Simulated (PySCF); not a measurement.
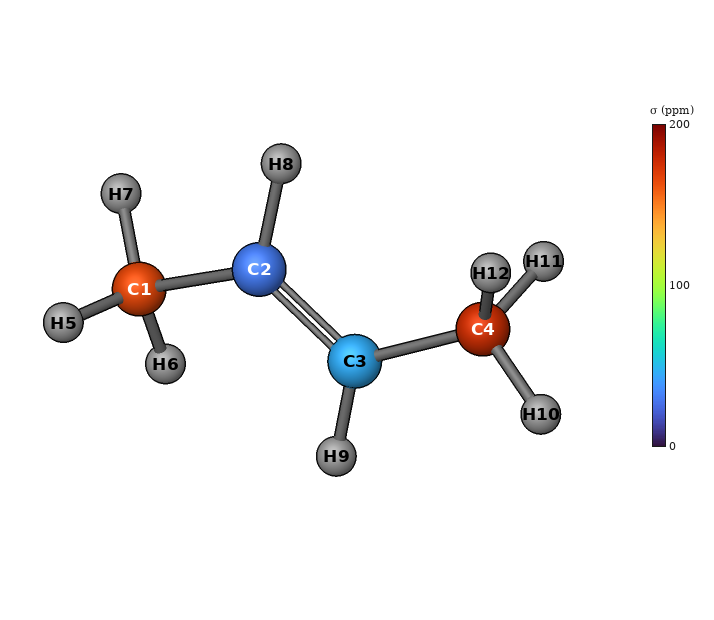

Atoms are coloured by their isotropic NMR shieldings (C only, the others grey). Geometry: a frame of a GFN2-xTB molecular-dynamics simulation, not a minimum. Level of theory: GIAO PBE0/pcSseg-1 NMR shielding, non-relativistic, gas phase (PySCF 2.14.0).

Give the isotropic NMR shieldings of the C atoms atom by atom.

| atom | σ (ppm) |
| --- | --- |
| C1 | 165.3 |
| C2 | 30.5 |
| C3 | 45.7 |
| C4 | 174.7 |

Time and hardware: the PBE0/pcSseg-1 NMR shielding run behind this (12 atoms in its input) needed 19 s of wall time on one thread (processor not recorded).
